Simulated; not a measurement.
**Single-point calculation of Zr$_{8}$CN$_{4}$O (part 1 of 2)**

Zr$_{8}$CN$_{4}$O (slab, 14 atoms in the cell), computed with DFT PBE+D3(BJ), scalar-relativistic, plane waves, PAW, PAW set soft_1, no spin polarisation.

Figures and captions count atoms from 1; the log counts them from 0 in places.

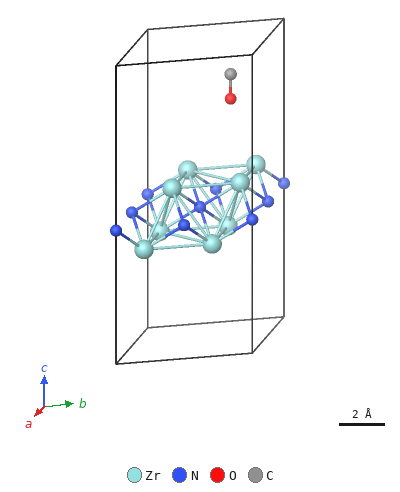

Figure 1. The input geometry (ball-and-stick view of the cell of the calculation, with the vacuum cut short, seen slightly off an axis). Near neighbours in the crystal (not all of them lie inside the picture): Zr has 3 N at 2.24 Å and 9 Zr at 3.11 to 3.22 Å; N has 6 Zr at 2.24 Å; O has 1 C at 1.15 Å; C has 1 O at 1.15 Å.

Input
```yaml
crystal:
  lattice:
    - [6.4348066837, 0.0, 0.0]
    - [-3.2174033418, 5.5727060565, 0.0]
    - [0.0, 0.0, 21.245502716]
  atoms:
    - { symbol: Zr, position: [0.1666666667, 0.3333333333, 0.3057354209] }
    - { symbol: Zr, position: [0.1666666667, 0.8333333333, 0.3057354209] }
    - { symbol: Zr, position: [0.6666666667, 0.3333333333, 0.3057354209] }
    - { symbol: Zr, position: [0.6666666667, 0.8333333333, 0.3057354209] }
    - { symbol: Zr, position: [0.3333333333, 0.1666666667, 0.1882751401] }
    - { symbol: Zr, position: [0.3333333333, 0.6666666667, 0.1882751401] }
    - { symbol: Zr, position: [0.8333333333, 0.1666666667, 0.1882751401] }
    - { symbol: Zr, position: [0.8333333333, 0.6666666667, 0.1882751401] }
    - { symbol: "N", position: [0.0, 0.0, 0.2470052805] }
    - { symbol: "N", position: [0.0, 0.5, 0.2470052805] }
    - { symbol: "N", position: [0.5, 0.0, 0.2470052805] }
    - { symbol: "N", position: [0.5, 0.5, 0.2470052805] }
    - { symbol: O, position: [0.25, 0.6666666667, 0.4610624115] }
    - { symbol: C, position: [0.25, 0.6666666667, 0.5151915143] }
basis:
  ecutwfc: 420
kpoints:
  mp_grid: { grid: [6, 6, 1] }
hamiltonian:
  xc: pbe
  pseudopotentials: { kind: paw, paw: { folder: soft_1 } }
  dispersion: d3bj
scf:
  occupations: { method: gaussian, width: 0.1 }
output:
  forces: true
  eigenvalues: true
  write_density: true
  write_potential: true
  elf: true
  volumetric_format: npy
efield:
  axis: 3
  dipole_correction: true
  ramp_width: 0.04
```

Launch command:
```bash
dft run input.yaml --threads 1 --pin off --max-ram 3072MiB --backend cpu --events-out ev --progress --plain --runs-dir out
```

What the program printed
```
Engine: dft, aarch64-unknown-linux-gnu
Pseudopotentials: kind: paw
Pseudopotential: Zr, paw, valence charge 12, recommended cutoff 420 eV (normal), [file]
Pseudopotential: N, paw, valence charge 5, recommended cutoff 420 eV (normal), [file]
Pseudopotential: O, paw, valence charge 6, recommended cutoff 420 eV (normal), [file]
Pseudopotential: C, paw, valence charge 4, recommended cutoff 420 eV (normal), [file]
Functional definition: PBE
  parameter kappa = 0.804
  parameter beta = 0.06672455060314922
  exchange = pbe_x(kappa = kappa, mu = beta*pi^2/3)
  correlation = pbe_c(beta = beta)
Crystal: 14 atoms, lattice volume = 761.849 Å³
Basis set: ecut = 420 eV, 14939 PW (Γ), exchange–correlation on 90×90×288 points (8 copies of the dense FFT grid, shifted against one another)
Bands: 77, of which v1, the nominal top of the filled ones, is band 63 counted from 1 (62 counted from 0)
Symmetry: 1 space group operations
Space group: P1 (ITA 1), of the structure as read, at distance tolerance 9.1e-5 Å
k-points: 20 of 36 (time reversal used)
Non-local potential: Zr, projectors of the file, l = 0: 3, l = 1: 2, l = 2: 2, l = 3: 1
Non-local potential: N, projectors of the file, l = 0: 2, l = 1: 2, l = 2: 1
Non-local potential: O, projectors of the file, l = 0: 2, l = 1: 2, l = 2: 1
Non-local potential: C, projectors of the file, l = 0: 2, l = 1: 2, l = 2: 1
PAW form: soft (Blöchl's): semilocal exchange-correlation on the pseudo side does not see the compensation charge
PAW one-centre angular grid: Zr, 590 points (default); XC on 64 Gauss nodes
PAW one-centre angular grid: N, 110 points (default); XC on 64 Gauss nodes
PAW one-centre angular grid: O, 110 points (default); XC on 64 Gauss nodes
PAW one-centre angular grid: C, 110 points (default); XC on 64 Gauss nodes
Initial wavefunctions: pseudopotential atomic-orbital guess
Functional: x = pbe(κ = 0.804, μ = 0.2195149727645171), c = pbe(β = 0.06672455060314922)
SCF iter   1: F=—  HF=-35849.152064 eV  |F-HF|=—  |Δ(HF+E_count)|=         —  Δρ=6.52e-2  dr2=8.41e1  ethr=3.10e-3  p=-0.000 e·Å  D=-5.06e-7 V/Å  ΔV_dip=0.00 eV  dr2_dipole=1.14e-2  V_vac-E_F(+/−)=7.01/7.01 eV  ⟨swp⟩=8.9  Hψ=7980  notcnv=0
efield: sawtooth ramp at fractional position 0.8317 (placed from the atoms, in the widest stretch of the axis that holds none; the zero of the levels goes with the place), width 0.0400; the density the first Hamiltonian is built on has a dipole p = -0.000 e·Å; the dipole correction subtracts the counter field D = -5.06e-7 V/Å, which shifts the + side's vacuum level by +0.00 eV against the − side's; the planar-averaged density in the ramp window peaks in size at 1.4e-6 e/Å³
preconditioner: auto → LDOS  [metal: Δε(μ)=0.091 eV  Ē_g=6.557 eV  σ=0.100 eV  W_gap=0.46  n_scr=96 (ndim 8)  ℏωp=9.7 eV  f_vac=0.595  D(μ)=14.02/eV (n_scr^D=66)  β→1.0]
SCF iter   2: F=—  HF=-35834.591470 eV  |F-HF|=—  |Δ(HF+E_count)|=    1.46e1  Δρ=4.20e-2  dr2=1.18e1  ethr=3.10e-3  p=0.237 e·Å  D=5.63e-2 V/Å  ΔV_dip=-1.20 eV  dr2_dipole=2.36e-1  V_vac-E_F(+/−)=3.56/4.75 eV  ⟨swp⟩=5.0  Hψ=4028  notcnv=0  defer=104
SCF iter   3: F=—  HF=-35837.716622 eV  |F-HF|=—  |Δ(HF+E_count)|=    3.13e0  Δρ=5.23e-2  dr2=1.92e1  ethr=3.10e-3  p=-0.349 e·Å  D=-8.28e-2 V/Å  ΔV_dip=1.76 eV  dr2_dipole=2.44e-1  V_vac-E_F(+/−)=6.59/4.83 eV  ⟨swp⟩=4.1  Hψ=4177  notcnv=0  defer=104
SCF iter   4: F=—  HF=-35833.545048 eV  |F-HF|=—  |Δ(HF+E_count)|=    4.17e0  Δρ=2.13e-2  dr2=3.72e0  ethr=3.10e-3  p=-0.158 e·Å  D=-3.75e-2 V/Å  ΔV_dip=0.80 eV  dr2_dipole=5.95e-2  V_vac-E_F(+/−)=5.51/4.71 eV  ⟨swp⟩=3.0  Hψ=2870  notcnv=0  defer=104
SCF iter   5: F=—  HF=-35832.726520 eV  |F-HF|=—  |Δ(HF+E_count)|=   8.19e-1  Δρ=3.63e-3  dr2=6.98e-2  ethr=2.95e-3  p=0.023 e·Å  D=5.44e-3 V/Å  ΔV_dip=-0.12 eV  dr2_dipole=2.04e-4  V_vac-E_F(+/−)=4.42/4.53 eV  ⟨swp⟩=4.2  Hψ=2639  notcnv=0  defer=90
SCF iter   6: F=—  HF=-35832.715027 eV  |F-HF|=—  |Δ(HF+E_count)|=   1.15e-2  Δρ=7.55e-4  dr2=6.23e-3  ethr=5.54e-5  p=0.036 e·Å  D=8.66e-3 V/Å  ΔV_dip=-0.18 eV  dr2_dipole=2.42e-4  V_vac-E_F(+/−)=4.30/4.48 eV  ⟨swp⟩=3.3  Hψ=2718  notcnv=0  defer=97
SCF iter   7: F=—  HF=-35832.714744 eV  |F-HF|=—  |Δ(HF+E_count)|=   2.83e-4  Δρ=2.18e-4  dr2=5.25e-4  ethr=4.94e-6  p=0.022 e·Å  D=5.13e-3 V/Å  ΔV_dip=-0.11 eV  dr2_dipole=1.23e-7  V_vac-E_F(+/−)=4.35/4.46 eV  ⟨swp⟩=2.6  Hψ=2072  notcnv=0  defer=95
SCF iter   8: F=—  HF=-35832.714878 eV  |F-HF|=—  |Δ(HF+E_count)|=   1.34e-4  Δρ=1.19e-4  dr2=1.62e-4  ethr=4.16e-7  p=0.021 e·Å  D=4.93e-3 V/Å  ΔV_dip=-0.10 eV  dr2_dipole=9.85e-7  V_vac-E_F(+/−)=4.34/4.45 eV  ⟨swp⟩=2.0  Hψ=2529  notcnv=0  defer=95
SCF iter   9: F=—  HF=-35832.714885 eV  |F-HF|=—  |Δ(HF+E_count)|=   7.76e-6  Δρ=6.42e-5  dr2=4.71e-5  ethr=1.28e-7  p=0.021 e·Å  D=4.91e-3 V/Å  ΔV_dip=-0.10 eV  dr2_dipole=9.79e-7  V_vac-E_F(+/−)=4.34/4.44 eV  ⟨swp⟩=2.0  Hψ=2076  notcnv=0  defer=95
SCF iter  10: F=—  HF=-35832.715016 eV  |F-HF|=—  |Δ(HF+E_count)|=   1.31e-4  Δρ=1.12e-5  dr2=1.10e-6  ethr=3.74e-8  p=0.021 e·Å  D=5.06e-3 V/Å  ΔV_dip=-0.11 eV  dr2_dipole=2.25e-10  V_vac-E_F(+/−)=4.33/4.44 eV  ⟨swp⟩=2.2  Hψ=2114  notcnv=0  defer=95
SCF iter  11: F=—  HF=-35832.715017 eV  |F-HF|=—  |Δ(HF+E_count)|=   9.10e-7  Δρ=6.91e-6  dr2=4.19e-7  ethr=8.76e-10  p=0.021 e·Å  D=5.08e-3 V/Å  ΔV_dip=-0.11 eV  dr2_dipole=3.31e-9  V_vac-E_F(+/−)=4.33/4.44 eV  ⟨swp⟩=3.1  Hψ=2776  notcnv=0  defer=95
SCF iter  12: F=-35832.715017 eV  HF=-35832.715017 eV  |F-HF|=8.41e-9  |Δ(HF+E_count)|=   2.92e-8  Δρ=2.02e-6  dr2=3.34e-8  ethr=7.94e-11  p=0.021 e·Å  D=5.07e-3 V/Å  ΔV_dip=-0.11 eV  dr2_dipole=8.66e-11  V_vac-E_F(+/−)=4.33/4.44 eV  ⟨swp⟩=23.8  Hψ=15333  notcnv=0
SCF 1 converged in 12 iterations: F = -35832.715017 eV  dr2 = 3.34e-8
  greatest PAW one-centre occupation: 0.997 electrons in one spin orbital (limit 2), on the Zr atom at site 2 (counted from 0), in its partial waves of l = 0
```

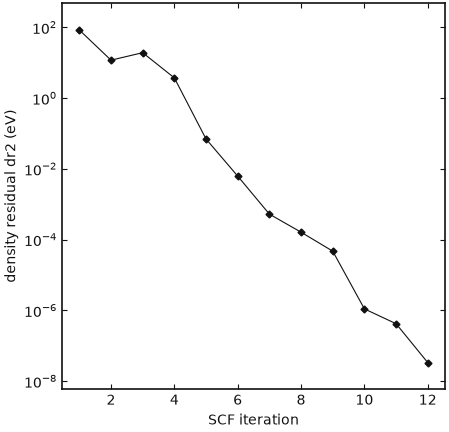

Figure 2. Convergence of the self-consistent field: density residual dr2 against the SCF iteration. The residual falls almost steadily, with no more than small rises.

```
WARN: The output density's exchange-correlation potential varies sharply where the density is thin. Do not read a vacuum level from v_tot or v_xc, or from such a field of the output density. On a cell that repeats whose density bears no net charge and no dipole along the vacuum's axis use v_es (v_loc + v_h of the components); under efield.dipole_correction with no amplitude use v_es + v_field, which holds any external_charges[].barrier, or the levels of the report's work_function block, which leave it out; under a non-zero efield.amplitude the vacuum is tilted and has no level; on a cell that repeats and bears such a dipole with no correction it is tilted too, and efield.dipole_correction with no amplitude gives each side of its ramp a level where efield: is served; in a cell that repeats whose density bears a net charge (total_charge, or a fill off its count) it is curved and has none; of a slab under crystal.periodic whose density bears no net charge use v_es, which has a level on each side, short of where the two are joined; of another it falls or rises all the way out and has none; of a slab beside external_charges read slab_vacuum_level instead, which it has where they leave it neutral. The grid or the basis barely resolves most such structure, and the values can differ between equally converged runs; as a rule a tighter scf.convergence.dr2_threshold does not remove it. Where the density itself ripples (under the LDA too) a higher basis.ecutwfc lessens it. The files hold the spikes' plane waves up to the density's cutoff. Files: v_tot_of_output_density and the like, and their columns of v_z.tsv (output.write_potential); v_xc_of_output_density and the like, and their columns of v_comp_z.tsv (output.write_potential_components). Measured: with its Gaussian average of σ = 0.25 Å subtracted twice, the exchange-correlation potential is over 0.1 eV at 1618 of the grid points where the equally averaged density (valence and model cores) is under 1e-3 e/Å³, and 0.406 eV at the most among them, at an averaged density of 1.4e-4 e/Å³. The input density's (outcome.potential() and, of a run that writes arrays, v_tot and v_xc) is over 0.1 eV, so measured, at 1622 points of its own thin density, 0.408 eV at the most. See output.write_potential in the manual, Limitations
SCF converged after 12 iterations
Free energy (F): -35832.715017 eV
Harris-Foulkes:  -35832.715017 eV  (|F-HF|=8.41e-9)
Internal energy: -35832.634662 eV  (E = F + TS)
E sigma→0 (E₀):  -35832.674839 eV
Entropy (-TS):   -0.080355 eV (-5.740 meV/atom)
Fermi energy:    1.060071 eV
Dipole field:    D = 0.005059 V/Å  (p = 0.021299 e·Å, saw-weighted, corrected)
Work function:   Φ+ = 4.3301 eV   Φ− = 4.4376 eV
Levels:          The Fermi level and band energies are counted from a zero that moves with the ramp; work functions are not
--- Per-component energies (eV) ---
  E_band       = -2336.123105
  E_kinetic    = 3293.929748
  E_local      = -82259.454094  (includes V_loc(G=0)·N_el)
  E_nonlocal   = 814.452894
  E_hartree    = 39303.209306
  E_xc         = -1590.670517
  E_vxc        = -1908.557142  (∫ρ·V_xc dr)
  E_paw        = -24483.806538  (= ΣΔE_a)
  E_vpaw       = -884.072917  (= ΣTr[D̂ρ^β])
  E_aug_tail   = 0.004000  (compensation charges beyond the density's cutoff)
  E_efield     = 0.000054  (sawtooth field / dipole correction)
  E_vefield    = 1.165012  (∫n·V_field dr)
  E_ewald      = 29093.053030
  E_disp       = -3.352545  (pairwise vdW)
  E_smearing   = -0.080355  (= −TS)
  E_closure    = -0.000000  (closes the sum)
  Σ components = -35832.715017   (vs F -35832.715017, Δ=0.00e0)
```

The PBE+D3(BJ) single point behind this (14 atoms in its input) took 5.6 min (wall time) on one thread of Arm Neoverse N1, with a peak memory of 1.2 GiB. The host was shared, so the time is rough. The program was a development build.
